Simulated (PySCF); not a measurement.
## Geometry relaxation of NClO

NClO (nitrosyl chloride), computed with PBE0-D3(BJ)/def2-SVP geometry optimisation, gas phase (PySCF 2.14.0).

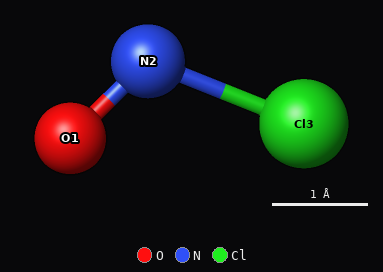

The starting structure (ball-and-stick view, seen on its broad side; atoms are numbered from 1 in the order of the input).

**Input**
```
{"job": {"xc": "PBE0", "basis": "def2-SVP", "d3": "d3bj", "grid": 1, "shake": 0.01, "kind": "geom"}, "charge": 0, "multiplicity": 1}
O     -1.102690    -0.325210     0.001820
N     -0.269360     0.479660    -0.014250
Cl     1.378070    -0.189390    -0.006750
```

The first line tells a small driver script what to run in PySCF; the rest is the geometry in Å.

Command:
```bash
OMP_NUM_THREADS=1 python <driver script> task.json out
```

**Log**
```
step   0  E = -589.54514105  max force = 0.041658
step   1  E = -589.54843296  max force = 0.033460
step   2  E = -589.55078661  max force = 0.004037
step   3  E = -589.55088503  max force = 0.001614
step   4  E = -589.55088960  max force = 0.000148
optimisation converged
```

**Trajectory as extended XYZ (Å, eV, eV/Å), 5 frames, from step=0 to step=4**
```
3
Properties=species:S:1:pos:R:3:forces:R:3 step=0 energy=-16042.34041
O    -1.1027   -0.3252    0.0018    0.5069   0.7159  -0.0172
N    -0.2694    0.4797   -0.0143   -2.1421  -0.1686   0.0108
Cl    1.3781   -0.1894   -0.0067    1.6352  -0.5473   0.0063
3
Properties=species:S:1:pos:R:3:forces:R:3 step=1 energy=-16042.42999
O    -1.1287   -0.3175    0.0008    0.8954   0.6195  -0.0151
N    -0.2914    0.4734   -0.0141   -1.7206  -0.1924   0.0085
Cl    1.4262   -0.1908   -0.0058    0.8251  -0.4271   0.0066
3
Properties=species:S:1:pos:R:3:forces:R:3 step=2 energy=-16042.49403
O    -1.1279   -0.3191   -0.0014   -0.2076   0.0000  -0.0024
N    -0.3396    0.4915   -0.0145    0.0223  -0.0189   0.0022
Cl    1.4735   -0.2073   -0.0033    0.1853   0.0189   0.0002
3
Properties=species:S:1:pos:R:3:forces:R:3 step=3 energy=-16042.49671
O    -1.1385   -0.3148   -0.0024   -0.0830  -0.0726  -0.0012
N    -0.3429    0.4869   -0.0145    0.0483   0.0826   0.0005
Cl    1.4874   -0.2071   -0.0023    0.0347  -0.0100   0.0006
3
Properties=species:S:1:pos:R:3:forces:R:3 step=4 energy=-16042.49683
O    -1.1402   -0.3141   -0.0031   -0.0037  -0.0046  -0.0019
N    -0.3434    0.4874   -0.0145    0.0006   0.0076   0.0015
Cl    1.4896   -0.2082   -0.0016    0.0031  -0.0030   0.0004
```

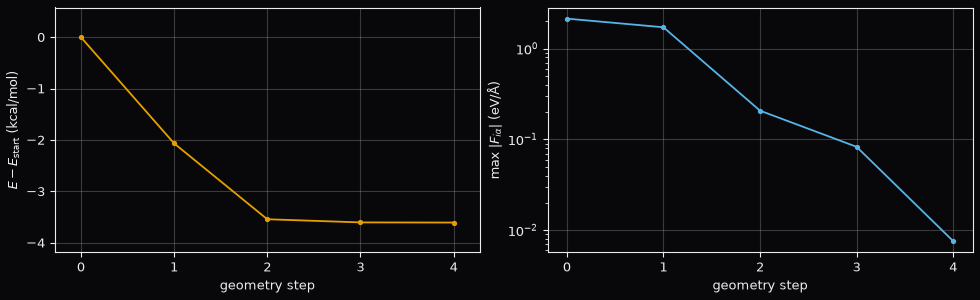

Progress of the relaxation, step by step (steps are counted from 0).

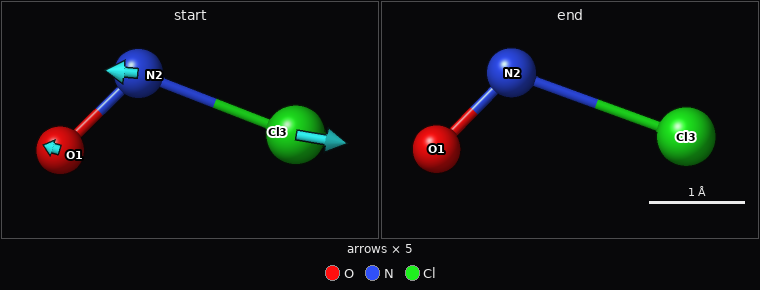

Before (left) and after (right) the relaxation, at one scale (ball-and-stick view, seen on its broad side). The teal arrows give the displacements, magnified 5 times. The energy falls by 3.61 kcal/mol in 4 geometry steps. The largest force component goes from 2.1 to 0.0076 eV/Å. Cl3 moves most after the best rigid fit: 0.11 Å. Largest moves by element: Cl 0.11 Å, N 0.07 Å, O 0.04 Å. Among the contacts that change: N2–Cl3 1.778 → 1.961 Å, O1–N2 1.159 → 1.130 Å. (Atoms are counted from 1 in the order of the input.)

**Summary**

```tsv
quantity	value
outcome	converged
total energy	−589.550890 hartree
dipole moment	1.66 D
point group	Cs
hardware	1 CPU thread, shared host
wall time	3.1 s
peak memory	0.26 GiB
```

Hardware: one thread of Arm Neoverse V1. The machine was shared with other jobs.
